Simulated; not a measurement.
```yaml
crystal:
  lattice:
    - [3.77923, 0.00000, 0.00820]
    - [0.00000, 3.78054, 0.00000]
    - [-0.04916, 0.00000, 15.63635]
  atoms:
    - { symbol: La, position: [0.49955, 0.00000, 0.39521] }
    - { symbol: La, position: [0.99885, 0.50000, 0.17607] }
    - { symbol: La, position: [0.00072, 0.50000, 0.60479] }
    - { symbol: La, position: [0.50141, 0.00000, 0.82393] }
    - { symbol: Ta, position: [0.50000, 0.00000, 0.03212] }
    - { symbol: Ta, position: [0.00026, 0.50000, 0.96788] }
    - { symbol: F, position: [0.99920, 0.00000, 0.29243] }
    - { symbol: F, position: [0.49921, 0.50000, 0.29260] }
    - { symbol: F, position: [0.00106, 0.00000, 0.70740] }
    - { symbol: F, position: [0.50107, 0.50000, 0.70757] }
```

Space group P2₁/m (the run itself found P4/nmm); a generated structure, not necessarily the stable one; not relaxed (largest force 0.3 eV/Å).

These are results of DFT r2SCAN, scalar-relativistic, plane waves, PAW, not measurements.

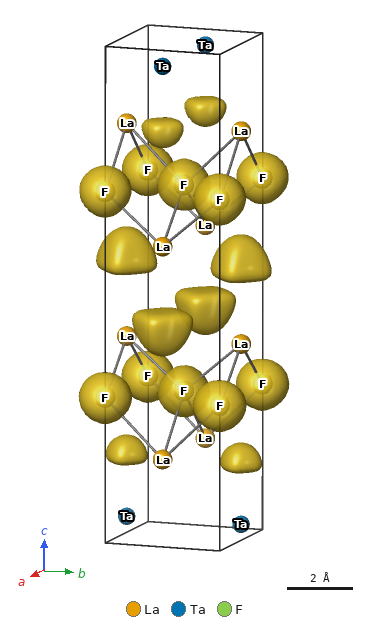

La$_{2}$TaF$_{2}$. Isosurface of the electron localisation function at 0.7 (yellow), seen slightly off an axis. Only the valence region is drawn (cores and ρ < 0.01 e/Å³ removed). Sticks mark near contacts.

In a PAW calculation such maps are meaningful between the atoms, not at the nuclei.

> What do the ELF domains correspond to?

The surface consists of four regions wrapped around F (the valence shell of each) and four pockets between the atoms, centred on no nucleus (multi-centre or interstitial), counted in one cell of 10 atoms. Regions shared between cells count once.

Values along some short contacts:
La–F (2.48 Å): the ELF is about 0.20 at the midpoint: no shared electron pair shows on this line. Ta–Ta (2.85 Å): the ELF is about 0.35 at the midpoint.

A run of the r2SCAN single point behind this (10 atoms in its input) took 8.5 min of wall time on one thread of Arm Neoverse V1, with a peak memory of 2 GiB. The command was `dft run input.yaml --threads 1 --pin off --max-ram 2560MiB --backend cpu --events-out ev --progress --plain --runs-dir out`. The host was shared with other jobs. The program was a development build.
